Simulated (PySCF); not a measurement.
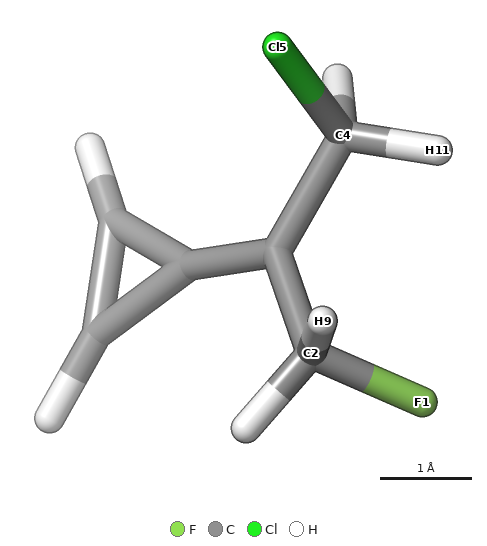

*The input geometry (stick view, seen at a tilt; atoms are numbered from 1 in the order of the input).*

Bond lengths as drawn: C–C 1.32 to 1.50 Å, C–Cl 1.81 Å, C–F 1.39 Å and C–H 1.06 to 1.10 Å.

## Excited-state calculation, with input and output: C₆H₆ClF

- system: C₆H₆ClF, SMILES FCC(CCl)=C1C=C1
- method: TDDFT PBE0/def2-SVPD, vertical, gas phase, core orbitals frozen in the response (PySCF 2.14.0)

The geometry comes from this level: GFN2-xTB.

Input file
```
{"job": {"kind": "uv", "xc": "PBE0", "basis": "def2-SVPD", "nstates": 6, "ntriplets": 2}, "charge": 0, "multiplicity": 1}
F     -1.738758    -1.947823     0.113352
C     -1.157395    -1.028184    -0.745223
C     -0.351385    -0.024287     0.026843
C     -1.117923     1.003735     0.788006
Cl    -1.609249     2.360321    -0.306683
C      0.968416    -0.041892     0.016317
C      2.245968    -0.581291    -0.390528
C      2.260746     0.474002     0.410016
H     -1.983602    -0.549218    -1.281151
H     -0.535214    -1.602368    -1.436714
H     -2.045025     0.598020     1.189783
H     -0.523506     1.457048     1.578423
H      2.776019    -1.317786    -0.943219
H      2.810230     1.199252     0.958613
```

The first line tells a small driver script what to run in PySCF; the rest is the geometry in Å.

Machine: 1 CPU thread, shared host.

Launch command:
```bash
OMP_NUM_THREADS=1 python <driver script> task.json out
```

Log
```
coarse grid: 12952 points
cycle   1  E = -791.1384136363  dE =  1.167e+00  |g| = 4.719e-01  |ddm| = 7.794e+00
cycle   2  E = -791.1153363641  dE =  2.308e-02  |g| = 6.358e-01  |ddm| = 1.883e+00
cycle   3  E = -791.1894884649  dE = -7.415e-02  |g| = 6.824e-02  |ddm| = 8.006e-01
cycle   4  E = -791.1903064399  dE = -8.180e-04  |g| = 2.972e-02  |ddm| = 1.992e-01
cycle   5  E = -791.1905031537  dE = -1.967e-04  |g| = 9.884e-03  |ddm| = 8.425e-02
cycle   6  E = -791.1905262909  dE = -2.314e-05  |g| = 2.821e-03  |ddm| = 2.366e-02
cycle   7  E = -791.1905279270  dE = -1.636e-06  |g| = 8.881e-04  |ddm| = 7.767e-03
final grid: 122832 points
cycle   8  E = -791.2852067469  dE = -2.864e-05  |g| = 7.830e-03  |ddm| = 1.516e-01
cycle   9  E = -791.2851971015  dE =  9.645e-06  |g| = 1.065e-02  |ddm| = 2.997e-02
cycle  10  E = -791.2852209490  dE = -2.385e-05  |g| = 1.401e-03  |ddm| = 1.647e-02
cycle  11  E = -791.2852213938  dE = -4.448e-07  |g| = 2.321e-04  |ddm| = 3.154e-03
cycle  12  E = -791.2852214041  dE = -1.036e-08  |g| = 1.175e-04  |ddm| = 6.501e-04
cycle  13  E = -791.2852214073  dE = -3.193e-09  |g| = 2.372e-05  |ddm| = 2.396e-04
cycle  14  E = -791.2852214075  dE = -1.244e-10  |g| = 6.796e-06  |ddm| = 8.200e-05
```

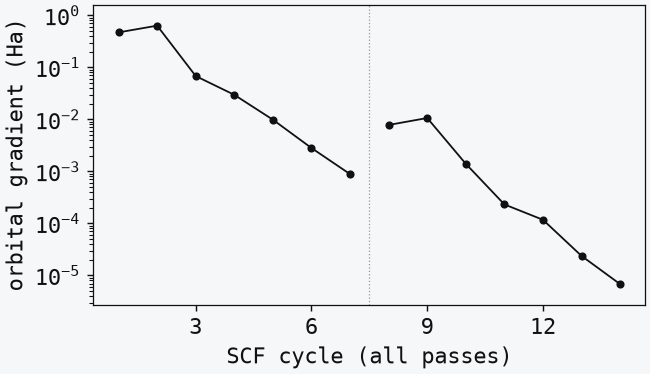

*Convergence of the self-consistent field: orbital gradient against the SCF cycle. The dotted line marks the change from a coarse to the final integration grid.*

The first 7 cycles use a coarse grid, the final grid takes over at cycle 8, and the field converges after 14 cycles in all.

```
converged SCF energy = -791.2852214075

Static polarisability (au): isotropic 86.083, principal 64.801 82.958 110.492

Singlet excitations
state   eV       nm        f      main configurations
  1   4.2686    290.5   0.00835   H->L 0.99
  2   5.9484    208.4   0.02352   H-2->L 0.66, H-3->L 0.16, H->L+1 0.09
  3   5.9684    207.7   0.23621   H->L+1 0.73, H-2->L 0.10
  4   6.1854    200.4   0.00306   H-1->L 0.95
  5   6.2753    197.6   0.08144   H->L+2 0.86
  6   6.5514    189.2   0.04425   H->L+3 0.94

Triplet excitations (Tamm-Dancoff, eV): 3.2750 4.3799
```

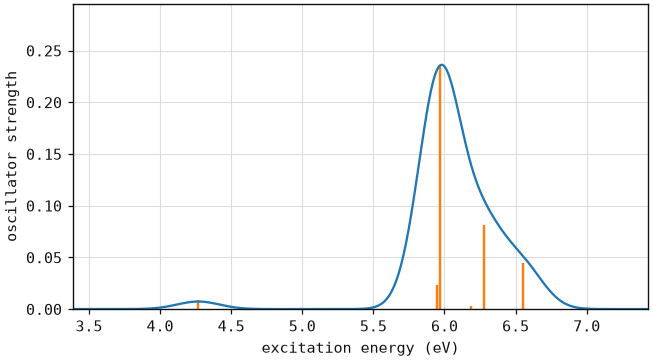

*Computed excitations as sticks (degenerate states added up, dark ones marked on the axis), with a Gaussian envelope of 0.35 eV full width at half maximum, scaled to the tallest.*

Of the 6 states the lowest lies at 4.27 eV (f = 0.008); the strongest line is at 5.97 eV, or 208 nm (f = 0.236).

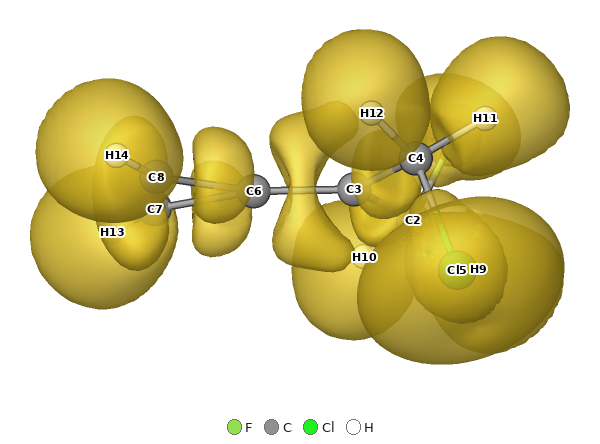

*Isosurface of the electron localisation function at 0.75 (yellow), seen from the side. Core shells and regions of very low density are left out.*

Profiles from the grid: C–C (1.32 Å): the ELF peaks at about 0.95 between the atoms; a multiple bond by its length, whose ELF region spreads away from the axis. C–F (1.39 Å): the ELF peaks at about 0.85 between the atoms, which marks a polar covalent bond.

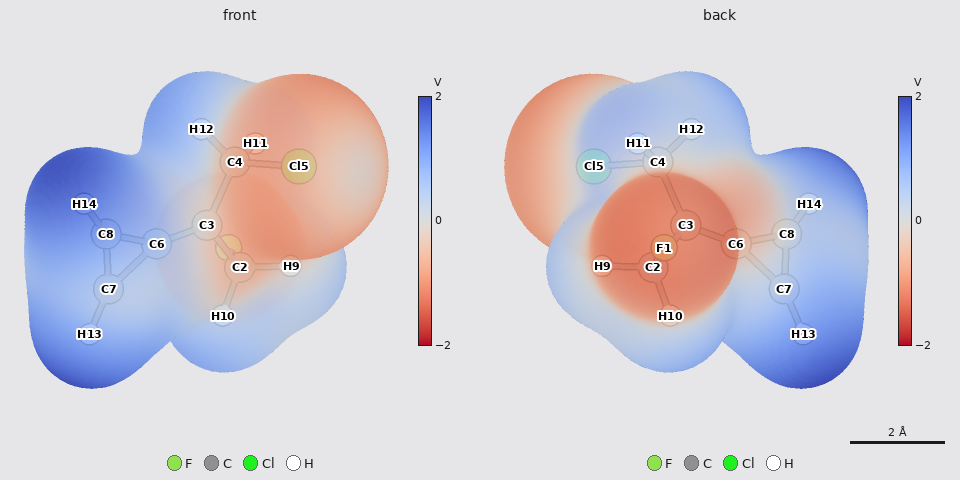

*The molecular electrostatic potential painted on the density surface at 0.002 e/bohr³, seen at a tilt and from behind; red is negative and blue positive.*

Key numbers

```json
{"quantity": "outcome", "value": "converged"}
{"quantity": "total energy", "value": "−791.285221 hartree"}
{"quantity": "HOMO", "value": "−6.62 eV"}
{"quantity": "LUMO", "value": "−1.23 eV"}
{"quantity": "dipole moment", "value": "4.41 D"}
{"quantity": "mean polarisability", "value": "86.08 a.u."}
{"quantity": "lowest singlet excitation", "value": "4.27 eV"}
{"quantity": "wall time", "value": "38 s"}
{"quantity": "peak memory", "value": "0.84 GiB"}
```

Hardware used: one thread of Arm Neoverse V1. The machine was shared with other jobs.
